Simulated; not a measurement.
## Geometry relaxation, with input and output: NaH12BrO6 (part 1 of 2)

System: NaH12BrO6 (disordered cell, 20 atoms in the cell).
Method: DFT PBE-D3(BJ), scalar-relativistic, plane waves, PAW, no spin polarisation.

It belongs to a series of runs on one base structure; here: start relaxed. Figures and captions count atoms from 1; the log counts them from 0 in places.

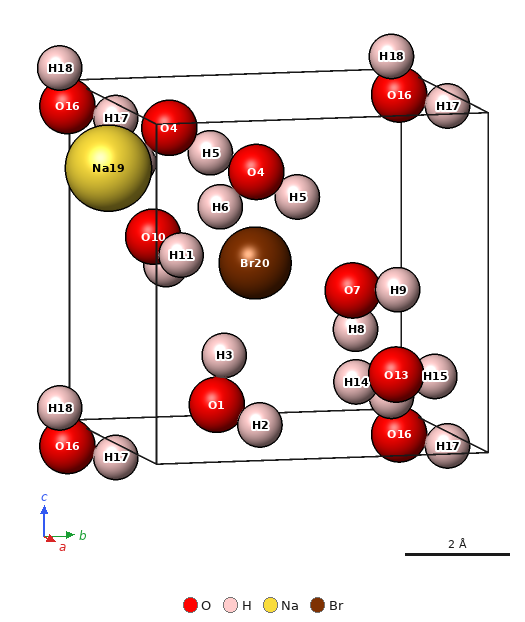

Figure 1. The structure as given in the input (spheres-only view of the cell of the calculation, seen slightly off an axis; atoms are numbered from 1 in the order of the input).

**Summary**

| quantity | value |
| --- | --- |
| outcome | converged |
| electrons treated | 64 |
| free energy | −7870.5242 eV |
| Fermi energy | −0.241 eV |
| final volume | 291.20 Å³ |
| largest force (length of the vector) at the end | 0.346 eV/Å |
| hardware | 1 thread of AMD EPYC (Zen 5), 24 GiB of memory available, shared host |
| wall time | 8.6 s |
| peak memory | 0.43 GiB |

**Remarks**

The input asks for low accuracy. The k-point mesh may be coarse for a cell of this size, so the results may not be converged.

**The input**
```yaml
accuracy: low
crystal:
  lattice:
    - [6.628223, 0.0, 0.0]
    - [0.0, 6.628223, 0.0]
    - [0.0, 0.0, 6.628223]
  atoms:
    - { symbol: O, position: [0.4841094, 0.3172185, 0.0969316] }
    - { symbol: H, position: [0.568222, 0.4247929, 0.044912] }
    - { symbol: H, position: [0.4834618, 0.3395374, 0.241343] }
    - { symbol: O, position: [0.0144887, 0.2970167, 0.8514953] }
    - { symbol: H, position: [0.0144796, 0.4207448, 0.7737484] }
    - { symbol: H, position: [0.0012197, 0.1919774, 0.7507784] }
    - { symbol: O, position: [0.6363522, 0.6867922, 0.4405225] }
    - { symbol: H, position: [0.5644319, 0.7141346, 0.3162925] }
    - { symbol: H, position: [0.7314368, 0.7972215, 0.4513625] }
    - { symbol: O, position: [0.2962458, 0.1745452, 0.572035] }
    - { symbol: H, position: [0.4281554, 0.2239882, 0.5331961] }
    - { symbol: H, position: [0.2054573, 0.236786, 0.475927] }
    - { symbol: O, position: [0.9872595, 0.7258008, 0.2373215] }
    - { symbol: H, position: [0.8790224, 0.6331196, 0.2049465] }
    - { symbol: H, position: [0.9272356, 0.8578416, 0.2195572] }
    - { symbol: O, position: [0.1578937, 0.952232, 0.9457755] }
    - { symbol: H, position: [0.2158396, 1.0828342, 0.9151398] }
    - { symbol: H, position: [0.2264003, 0.910972, 1.0680771] }
    - { symbol: Na, position: [0.6970515, 0.9346685, 0.8338327] }
    - { symbol: Br, position: [0.7642671, 0.3591903, 0.5490705] }
basis:
  ecutwfc: 420.0
kpoints:
  mp_grid: { grid: [1, 1, 1] }
hamiltonian:
  xc: pbe
  dispersion: d3bj
scf:
  occupations: { method: fermi_dirac, width: 0.05 }
  lower_state_search: "off"
relax:
  f_tol: 0.3
  max_steps: 15
  adjacent_minimum: "off"
```

Launch command:
```bash
dft run input.yaml --threads 1 --pin off --max-ram 3072MiB --backend cpu --events-out ev --progress --plain --runs-dir out
```

**What the program printed**
```
Engine: dft, x86_64-unknown-linux-gnu
Pseudopotentials: kind: paw
Pseudopotential: O, paw, valence charge 6, recommended cutoff 420 eV (normal), O.paw
Pseudopotential: H, paw, valence charge 1, recommended cutoff 420 eV (normal), H.paw
Pseudopotential: Na, paw, valence charge 9, recommended cutoff 420 eV (normal), Na.paw
Pseudopotential: Br, paw, valence charge 7, recommended cutoff 420 eV (normal), Br.paw
Functional definition: PBE
  parameter kappa = 0.804
  parameter beta = 0.06672455060314922
  exchange = pbe_x(kappa = kappa, mu = beta*pi^2/3)
  correlation = pbe_c(beta = beta)
Crystal: 20 atoms, lattice volume = 291.200 Å³
Basis set: ecut = 420 eV, 5695 PW (Γ), exchange–correlation on 90×90×90 points (8 copies of the dense FFT grid, shifted against one another)
Bands: 52, of which v1, the nominal top of the filled ones, is band 32 counted from 1 (31 counted from 0)
Symmetry: 1 space group operations
Space group: P1 (ITA 1), of the structure as read, at distance tolerance 6.6e-5 Å
k-points: 1
Non-local potential: O, projectors of the file, l = 0: 2, l = 1: 2, l = 2: 1
Non-local potential: H, projectors of the file, l = 0: 2, l = 1: 1
Non-local potential: Na, projectors of the file, l = 0: 3, l = 1: 2, l = 2: 1
Non-local potential: Br, projectors of the file, l = 0: 2, l = 1: 2, l = 2: 2
PAW form: soft (Blöchl's): semilocal exchange-correlation on the pseudo side does not see the compensation charge
PAW one-centre angular grid: O, 110 points (default); XC on 64 Gauss nodes
PAW one-centre angular grid: H, 110 points (default); XC on 64 Gauss nodes
PAW one-centre angular grid: Na, 110 points (default); XC on 64 Gauss nodes
PAW one-centre angular grid: Br, 110 points (default); XC on 64 Gauss nodes
Initial density: superposition of atomic densities (neutral atoms: chi_scale 0, normalization atom), corrected by the library's trained network
Initial wavefunctions: pseudopotential atomic-orbital guess
Functional: x = pbe(κ = 0.804, μ = 0.2195149727645171), c = pbe(β = 0.06672455060314922)
SCF iter   1: F=—  HF=-7865.851232 eV  |F-HF|=—  |Δ(HF+E_count)|=         —  Δρ=4.68e-3  dr2=9.26e-2  ethr=1.77e-3  ⟨swp⟩=6.0  Hψ=237  notcnv=0  defer=10
preconditioner: auto → Resta (q_TF=auto, 2.119 Å⁻¹)  ε∞=2.4  [insulator: Δε(μ)=1.131 eV  Ē_g=12.036 eV  σ=0.050 eV  W_gap=1.00  n_scr=32 (ndim 8)  ℏωp=14.4 eV  f_vac=0.316  D(μ)=0.00/eV (n_scr^D=0)  ε∞_Penn≈2.4]
SCF iter   2: F=—  HF=-7865.824517 eV  |F-HF|=—  |Δ(HF+E_count)|=   2.67e-2  Δρ=2.31e-3  dr2=1.78e-2  ethr=1.45e-4  ⟨swp⟩=2.0  Hψ=87  notcnv=0  defer=14
SCF iter   3: F=—  HF=-7865.821177 eV  |F-HF|=—  |Δ(HF+E_count)|=   3.34e-3  Δρ=1.00e-3  dr2=4.49e-3  ethr=2.78e-5  ⟨swp⟩=2.0  Hψ=65  notcnv=0  defer=14
SCF iter   4: F=—  HF=-7865.820797 eV  |F-HF|=—  |Δ(HF+E_count)|=   3.80e-4  Δρ=3.14e-4  dr2=4.39e-4  ethr=7.01e-6  ⟨swp⟩=2.0  Hψ=65  notcnv=0  defer=14
SCF iter   5: F=—  HF=-7865.820942 eV  |F-HF|=—  |Δ(HF+E_count)|=   1.46e-4  Δρ=1.01e-4  dr2=3.69e-5  ethr=6.87e-7  ⟨swp⟩=2.0  Hψ=61  notcnv=0  defer=14
SCF iter   6: F=-7865.820955 eV  HF=-7865.820960 eV  |F-HF|=5.42e-6  |Δ(HF+E_count)|=   1.76e-5  Δρ=6.15e-5  dr2=8.96e-6  ethr=5.77e-8  ⟨swp⟩=4.0  Hψ=142  notcnv=0
SCF 1 converged in 6 iterations: F = -7865.820955 eV  dr2 = 8.96e-6
  greatest PAW one-centre occupation: 0.999 electrons in one spin orbital (limit 2), on the Na atom at site 18 (counted from 0), in its partial waves of l = 0
relax step   1: F+E_penalty+E_count = -7865.82095467 eV  Δ(F+E_penalty+E_count) = +0.000e0 eV  max|allowed force component| = 2.337e0 eV/Å  Δτ_max = 0.0000 Å  (6 SCF iters, dr2 threshold 1.00e-4 eV, accepted)
Initial density: handed on by an earlier stage of this run
Initial wavefunctions: those handed on with the density
iter 1 solved again at ethr=3.55e-4 eV; its pass at ethr=3.10e-3 eV (dr2=2.27e-1 eV) is discarded
SCF iter   1: F=—  HF=-7866.884231 eV  |F-HF|=—  |Δ(HF+E_count)|=         —  Δρ=1.42e-2  dr2=2.30e-1  ethr=3.55e-4  ⟨swp⟩=1.0  Hψ=235  notcnv=0  defer=7
preconditioner: auto → Resta (q_TF=auto, 2.119 Å⁻¹)  ε∞=2.5  [insulator: Δε(μ)=1.631 eV  Ē_g=11.986 eV  σ=0.050 eV  W_gap=1.00  n_scr=32 (ndim 8)  ℏωp=14.4 eV  f_vac=0.326  D(μ)=0.00/eV (n_scr^D=0)  ε∞_Penn≈2.5]
SCF iter   2: F=—  HF=-7866.850564 eV  |F-HF|=—  |Δ(HF+E_count)|=   3.37e-2  Δρ=7.10e-3  dr2=5.10e-2  ethr=3.55e-4  ⟨swp⟩=3.0  Hψ=73  notcnv=0  defer=7
SCF iter   3: F=—  HF=-7866.847707 eV  |F-HF|=—  |Δ(HF+E_count)|=   2.86e-3  Δρ=1.80e-3  dr2=6.98e-3  ethr=7.97e-5  ⟨swp⟩=2.0  Hψ=89  notcnv=0  defer=14
SCF iter   4: F=—  HF=-7866.846164 eV  |F-HF|=—  |Δ(HF+E_count)|=   1.54e-3  Δρ=3.84e-4  dr2=4.70e-4  ethr=1.09e-5  ⟨swp⟩=2.0  Hψ=63  notcnv=0  defer=14
SCF iter   5: F=—  HF=-7866.846212 eV  |F-HF|=—  |Δ(HF+E_count)|=   4.79e-5  Δρ=1.17e-4  dr2=5.31e-5  ethr=1.56e-7  ⟨swp⟩=3.0  Hψ=176  notcnv=0
SCF iter   6: F=-7866.846236 eV  HF=-7866.846240 eV  |F-HF|=4.12e-6  |Δ(HF+E_count)|=   2.79e-5  Δρ=5.89e-5  dr2=8.25e-6  ethr=8.30e-8  ⟨swp⟩=4.0  Hψ=139  notcnv=0
SCF 2 converged in 6 iterations: F = -7866.846236 eV  dr2 = 8.25e-6
relax step   2: F+E_penalty+E_count = -7866.84623608 eV  Δ(F+E_penalty+E_count) = -1.025e0 eV  max|allowed force component| = 1.422e0 eV/Å  Δτ_max = 0.1949 Å  (6 SCF iters, dr2 threshold 1.00e-4 eV, accepted)
iter 1 solved again at ethr=7.57e-4 eV; its pass at ethr=3.10e-3 eV (dr2=4.85e-1 eV) is discarded
SCF iter   1: F=—  HF=-7867.685260 eV  |F-HF|=—  |Δ(HF+E_count)|=         —  Δρ=1.98e-2  dr2=4.89e-1  ethr=7.57e-4  ⟨swp⟩=1.0  Hψ=240  notcnv=0  defer=6
preconditioner: auto → Resta (q_TF=auto, 2.119 Å⁻¹)  ε∞=2.4  [insulator: Δε(μ)=2.347 eV  Ē_g=12.035 eV  σ=0.050 eV  W_gap=1.00  n_scr=32 (ndim 8)  ℏωp=14.4 eV  f_vac=0.321  D(μ)=0.00/eV (n_scr^D=0)  ε∞_Penn≈2.4]
SCF iter   2: F=—  HF=-7867.586907 eV  |F-HF|=—  |Δ(HF+E_count)|=   9.84e-2  Δρ=9.88e-3  dr2=1.18e-1  ethr=7.57e-4  ⟨swp⟩=2.0  Hψ=73  notcnv=0  defer=6
SCF iter   3: F=—  HF=-7867.565741 eV  |F-HF|=—  |Δ(HF+E_count)|=   2.12e-2  Δρ=2.55e-3  dr2=1.42e-2  ethr=1.84e-4  ⟨swp⟩=2.0  Hψ=75  notcnv=0  defer=13
SCF iter   4: F=—  HF=-7867.562312 eV  |F-HF|=—  |Δ(HF+E_count)|=   3.43e-3  Δρ=4.89e-4  dr2=7.77e-4  ethr=2.21e-5  ⟨swp⟩=2.0  Hψ=77  notcnv=0  defer=14
SCF iter   5: F=—  HF=-7867.562414 eV  |F-HF|=—  |Δ(HF+E_count)|=   1.02e-4  Δρ=1.61e-4  dr2=9.66e-5  ethr=1.21e-6  ⟨swp⟩=2.0  Hψ=86  notcnv=0  defer=14
SCF iter   6: F=-7867.562461 eV  HF=-7867.562462 eV  |F-HF|=1.21e-6  |Δ(HF+E_count)|=   4.87e-5  Δρ=4.69e-5  dr2=5.87e-6  ethr=1.51e-7  ⟨swp⟩=4.0  Hψ=142  notcnv=0
[...]
relax step   3: F+E_penalty+E_count = -7867.56246115 eV  Δ(F+E_penalty+E_count) = -7.162e-1 eV  max|allowed force component| = 1.432e0 eV/Å  Δτ_max = 0.1949 Å  (6 SCF iters, dr2 threshold 1.00e-4 eV, accepted)
preconditioner: auto → Resta (q_TF=auto, 2.119 Å⁻¹)  ε∞=2.4  [insulator: Δε(μ)=2.770 eV  Ē_g=12.166 eV  σ=0.050 eV  W_gap=1.00  n_scr=32 (ndim 8)  ℏωp=14.4 eV  f_vac=0.318  D(μ)=0.00/eV (n_scr^D=0)  ε∞_Penn≈2.4  vacuum switching on, ρ_ref=1.1e-2 e/Å³]
relax step   4: F+E_penalty+E_count = -7868.06829032 eV  Δ(F+E_penalty+E_count) = -5.058e-1 eV  max|allowed force component| = 1.457e0 eV/Å  Δτ_max = 0.1912 Å  (6 SCF iters, dr2 threshold 1.00e-4 eV, accepted)
preconditioner: auto → Resta (q_TF=auto, 2.119 Å⁻¹)  ε∞=2.4  [insulator: Δε(μ)=2.899 eV  Ē_g=12.279 eV  σ=0.050 eV  W_gap=1.00  n_scr=32 (ndim 8)  ℏωp=14.4 eV  f_vac=0.316  D(μ)=0.00/eV (n_scr^D=0)  ε∞_Penn≈2.4  vacuum switching on, ρ_ref=1.1e-2 e/Å³]
relax step   5: F+E_penalty+E_count = -7868.53217470 eV  Δ(F+E_penalty+E_count) = -4.639e-1 eV  max|allowed force component| = 1.193e0 eV/Å  Δτ_max = 0.1959 Å  (6 SCF iters, dr2 threshold 1.00e-4 eV, accepted)
preconditioner: auto → Resta (q_TF=auto, 2.119 Å⁻¹)  ε∞=2.4  [insulator: Δε(μ)=2.921 eV  Ē_g=12.394 eV  σ=0.050 eV  W_gap=1.00  n_scr=32 (ndim 8)  ℏωp=14.4 eV  f_vac=0.317  D(μ)=0.00/eV (n_scr^D=0)  ε∞_Penn≈2.4]
relax step   6: F+E_penalty+E_count = -7868.91430871 eV  Δ(F+E_penalty+E_count) = -3.821e-1 eV  max|allowed force component| = 1.275e0 eV/Å  Δτ_max = 0.1950 Å  (6 SCF iters, dr2 threshold 1.00e-4 eV, accepted)
preconditioner: auto → Resta (q_TF=auto, 2.119 Å⁻¹)  ε∞=2.3  [insulator: Δε(μ)=2.965 eV  Ē_g=12.486 eV  σ=0.050 eV  W_gap=1.00  n_scr=32 (ndim 8)  ℏωp=14.4 eV  f_vac=0.321  D(μ)=0.00/eV (n_scr^D=0)  ε∞_Penn≈2.3  vacuum switching on, ρ_ref=1.1e-2 e/Å³]
relax step   7: F+E_penalty+E_count = -7869.24008415 eV  Δ(F+E_penalty+E_count) = -3.258e-1 eV  max|allowed force component| = 8.632e-1 eV/Å  Δτ_max = 0.1956 Å  (6 SCF iters, dr2 threshold 1.00e-4 eV, accepted)
preconditioner: auto → Resta (q_TF=auto, 2.119 Å⁻¹)  ε∞=2.3  [insulator: Δε(μ)=3.006 eV  Ē_g=12.556 eV  σ=0.050 eV  W_gap=1.00  n_scr=32 (ndim 8)  ℏωp=14.4 eV  f_vac=0.325  D(μ)=0.00/eV (n_scr^D=0)  ε∞_Penn≈2.3  vacuum switching on, ρ_ref=1.1e-2 e/Å³]
relax step   8: F+E_penalty+E_count = -7869.52943711 eV  Δ(F+E_penalty+E_count) = -2.894e-1 eV  max|allowed force component| = 5.049e-1 eV/Å  Δτ_max = 0.1950 Å  (6 SCF iters, dr2 threshold 1.00e-4 eV, accepted)
preconditioner: auto → Resta (q_TF=auto, 2.119 Å⁻¹)  ε∞=2.3  [insulator: Δε(μ)=3.019 eV  Ē_g=12.589 eV  σ=0.050 eV  W_gap=1.00  n_scr=32 (ndim 8)  ℏωp=14.4 eV  f_vac=0.328  D(μ)=0.00/eV (n_scr^D=0)  ε∞_Penn≈2.3  vacuum switching on, ρ_ref=1.1e-2 e/Å³]
relax step   9: F+E_penalty+E_count = -7869.77043139 eV  Δ(F+E_penalty+E_count) = -2.410e-1 eV  max|allowed force component| = 3.893e-1 eV/Å  Δτ_max = 0.1908 Å  (8 SCF iters, accepted)
preconditioner: auto → Resta (q_TF=auto, 2.119 Å⁻¹)  ε∞=2.3  [insulator: Δε(μ)=3.076 eV  Ē_g=12.576 eV  σ=0.050 eV  W_gap=1.00  n_scr=32 (ndim 8)  ℏωp=14.4 eV  f_vac=0.329  D(μ)=0.00/eV (n_scr^D=0)  ε∞_Penn≈2.3]
relax step  10: F+E_penalty+E_count = -7870.03384860 eV  Δ(F+E_penalty+E_count) = -2.634e-1 eV  max|allowed force component| = 5.790e-1 eV/Å  Δτ_max = 0.2000 Å  (9 SCF iters, accepted)
preconditioner: auto → Resta (q_TF=auto, 2.119 Å⁻¹)  ε∞=2.1  [insulator: Δε(μ)=3.214 eV  Ē_g=15.836 eV  σ=0.050 eV  W_gap=1.00  n_scr=32 (ndim 8)  ℏωp=16.3 eV  f_vac=0.328  D(μ)=0.00/eV (n_scr^D=0)  ε∞_Penn≈2.1]
relax step  11: F+E_penalty+E_count = -7870.22170162 eV  Δ(F+E_penalty+E_count) = -1.879e-1 eV  max|allowed force component| = 1.222e0 eV/Å  Δτ_max = 0.1945 Å  (6 SCF iters, dr2 threshold 1.00e-4 eV, accepted)
preconditioner: auto → Resta (q_TF=auto, 2.119 Å⁻¹)  ε∞=2.0  [insulator: Δε(μ)=3.400 eV  Ē_g=15.927 eV  σ=0.050 eV  W_gap=1.00  n_scr=32 (ndim 8)  ℏωp=16.3 eV  f_vac=0.327  D(μ)=0.00/eV (n_scr^D=0)  ε∞_Penn≈2.0  vacuum switching on, ρ_ref=1.8e-2 e/Å³]
relax step  12: F+E_penalty+E_count = -7870.38334167 eV  Δ(F+E_penalty+E_count) = -1.616e-1 eV  max|allowed force component| = 8.868e-1 eV/Å  Δτ_max = 0.2000 Å  (6 SCF iters, dr2 threshold 1.00e-4 eV, accepted)
preconditioner: auto → Resta (q_TF=auto, 2.119 Å⁻¹)  ε∞=2.0  [insulator: Δε(μ)=3.461 eV  Ē_g=15.987 eV  σ=0.050 eV  W_gap=1.00  n_scr=32 (ndim 8)  ℏωp=16.3 eV  f_vac=0.326  D(μ)=0.00/eV (n_scr^D=0)  ε∞_Penn≈2.0]
relax step  13: F+E_penalty+E_count = -7870.52420602 eV  Δ(F+E_penalty+E_count) = -1.409e-1 eV  max|allowed force component| = 2.741e-1 eV/Å  Δτ_max = 0.1941 Å  (6 SCF iters, dr2 threshold 1.00e-4 eV, accepted)
preconditioner: auto → Resta (q_TF=auto, 2.119 Å⁻¹)  ε∞=2.0  [insulator: Δε(μ)=3.471 eV  Ē_g=15.958 eV  σ=0.050 eV  W_gap=1.00  n_scr=32 (ndim 8)  ℏωp=16.3 eV  f_vac=0.327  D(μ)=0.00/eV (n_scr^D=0)  ε∞_Penn≈2.0]
relax step  14: F+E_penalty+E_count = -7870.52421493 eV  Δ(F+E_penalty+E_count) = -8.907e-6 eV  max|allowed force component| = 2.736e-1 eV/Å  Δτ_max = 0.0000 Å  (4 SCF iters, accepted)
```

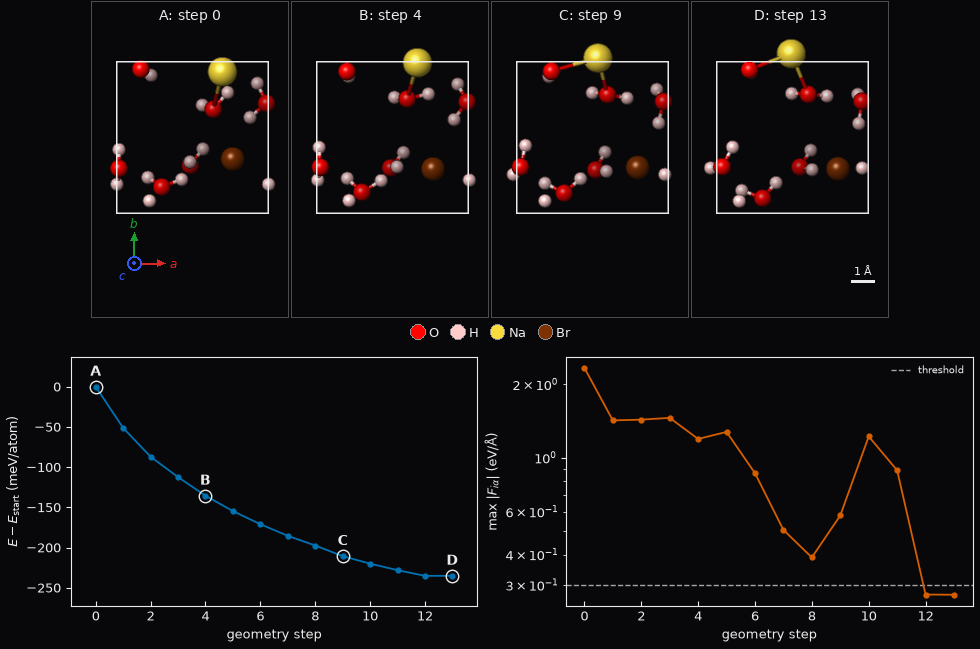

Figure 2. Frames of the relaxation (ball-and-stick view of the cell of the calculation, along the c axis) above the curves, on which the letters mark them (the first geometry is step 0 here and step 1 in the log).

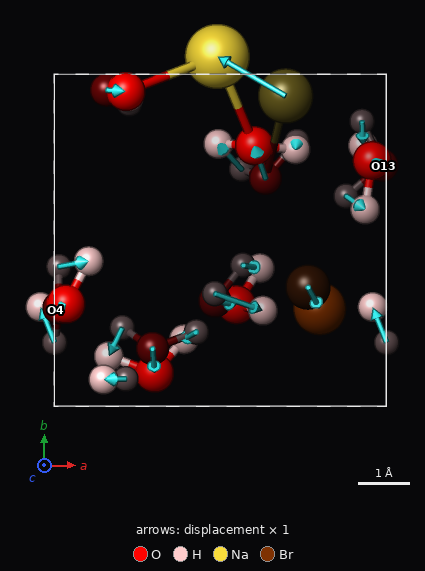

Figure 3. Start (faint) and end (solid) with the displacements as teal arrows, at true length (ball-and-stick view of the cell of the calculation, along the c axis). The largest move is that of Na19, 1.63 Å. Largest moves by element: Na 1.63 Å, H 1.29 Å, O 1.15 Å, Br 0.86 Å. The cell stays as it was. Among the contacts that change: O16–Na19 3.652 → 2.381 Å, O10–Na19 3.549 → 2.392 Å, O1–Na19 3.386 → 2.348 Å, O7–Na19 3.108 → 2.309 Å. New near contacts form: O10–Na19 (3.55 → 2.39 Å), O16–Na19 (3.65 → 2.38 Å), O1–Na19 (3.39 → 2.35 Å), O7–Na19 (3.11 → 2.31 Å). Among the angles that change: H9–O7–Na19 56.9° → 128.7°, H8–O7–Na19 132.7° → 95.9°, O7–Na19–Br20 89.4° → 79.4°. After 13 geometry steps the energy has fallen by 235 meV per atom. Largest force component: 2.3 eV/Å at the start, 0.27 eV/Å at the end. (Atoms are counted from 1 in the order of the input.)

```
Free energy (F): -7870.524215 eV
Harris-Foulkes:  -7870.524215 eV  (|F-HF|=1.79e-8)
Internal energy: -7870.524215 eV  (E = F + TS)
E sigma→0 (E₀):  -7870.524215 eV
Fermi energy:    -0.240824 eV
--- Per-component energies (eV) ---
  E_band       = -763.355447
[...]
  E_kinetic    = 1469.989257
  E_local      = -6105.969085  (includes V_loc(G=0)·N_el)
  E_nonlocal   = 494.896901
  E_hartree    = 2253.103247
  E_xc         = -849.190441
  E_vxc        = -850.822583  (∫ρ·V_xc dr)
  E_paw        = -3468.081245  (= ΣΔE_a)
  E_vpaw       = -277.647968  (= ΣTr[D̂ρ^β])
  E_aug_tail   = 0.000499  (compensation charges beyond the density's cutoff)
  E_ewald      = -1664.488923
  E_disp       = -0.784424  (pairwise vdW)
  E_smearing   = -0.000000  (= −TS)
  E_closure    = 0.000000  (closes the sum)
  Σ components = -7870.524215   (vs F -7870.524215, Δ=0.00e0)
--- Forces (eV/Å), atoms counted from 1 ---
  atom   1  O      0.17745669     0.11612702     0.01452803
  atom   2  H     -0.06437341    -0.06393531     0.01083752
  atom   3  H     -0.05035624     0.01027320    -0.09952176
  atom   4  O     -0.14585283     0.15385792    -0.27362888
  atom   5  H      0.05654255    -0.12058191     0.08828155
  atom   6  H      0.14909465    -0.00141339     0.16452663
  atom   7  O      0.03867017    -0.00909699     0.06050230
  atom   8  H      0.05195713     0.00086137     0.02341028
  atom   9  H     -0.07285413     0.02525756     0.00362011
  atom  10  O     -0.05248082     0.16101341    -0.19931368
  atom  11  H     -0.12318594    -0.14507768     0.01679018
  atom  12  H      0.11417563    -0.09475730     0.07937138
  atom  13  O     -0.07728124     0.01390026    -0.24430054
  atom  14  H     -0.01900288     0.01064706     0.08392527
  atom  15  H      0.09539592    -0.05483991     0.20467953
  atom  16  O     -0.12615454     0.15288390     0.17865642
  atom  17  H      0.04997424    -0.15303872    -0.03859595
  atom  18  H      0.03644477     0.02933855    -0.09017813
  atom  19  Na    -0.04690159    -0.00025605    -0.00030447
  atom  20  Br     0.00863745    -0.03113268     0.01667784
  max |Σ_I F_I| component: 9.44e-5 eV/Å
```
